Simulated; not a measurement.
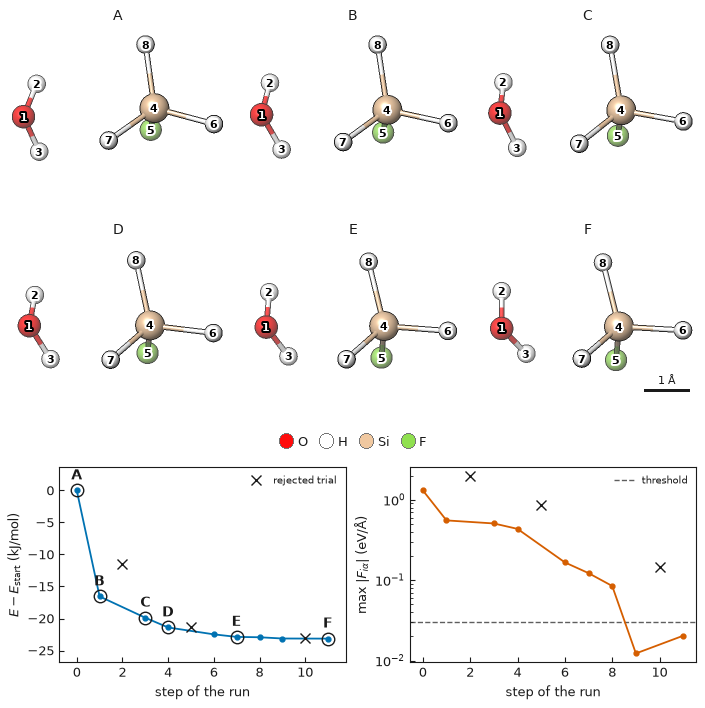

Frames of a relaxation of SiH₅OF (coarse preliminary run), marked on the history of the run. A ball-and-stick model, seen at a tilt.

These are results of an electronic-structure code, RKS PBE-D4/def2-SVP, not measurements. Settings: force threshold 0.03 eV/Å; at most 250 steps.

> What happens along the run?

The atom that moves furthest after the best rigid fit is H3 (0.49 Å). Largest moves by element: H 0.49 Å, F 0.38 Å, O 0.20 Å, Si 0.17 Å. Among the contacts that change: Si4–H6 1.456 → 1.505 Å, Si4–H7 1.448 → 1.495 Å, Si4–H8 1.455 → 1.499 Å, Si4–F5 1.616 → 1.658 Å. Among the angles between lasting bonds that change: F5–Si4–H8 103.8° → 110.1°, F5–Si4–H7 105.8° → 110.6°, H6–Si4–H8 112.9° → 108.3°. Over 8 accepted moves (11 points after the start) the energy falls by 23.1 kJ/mol. The largest force component goes from 1.3 to 0.02 eV/Å. The line search rejected the trial steps at points 2, 5, 10 of the run. The forces were under the threshold at step 9, but the run went on from there. The run took 5.5 s on 4 threads of Arm Neoverse V2, on a shared host. From step 0 to 1: H3 moves most (0.19 Å), energy −16.6 kJ/mol. From step 1 to 3: O1 moves most (0.10 Å), energy −3.32 kJ/mol. From step 3 to 4: H atoms move most (0.10 Å), energy −1.52 kJ/mol. From step 4 to 7: H3 moves most (0.14 Å), energy −1.47 kJ/mol. From step 7 to 11: H3 moves most (0.11 Å), energy −0.27 kJ/mol.

Limits of the set-up: the start holds two separate molecules, 2.6 Å apart at their closest, whose relative position is a soft coordinate.
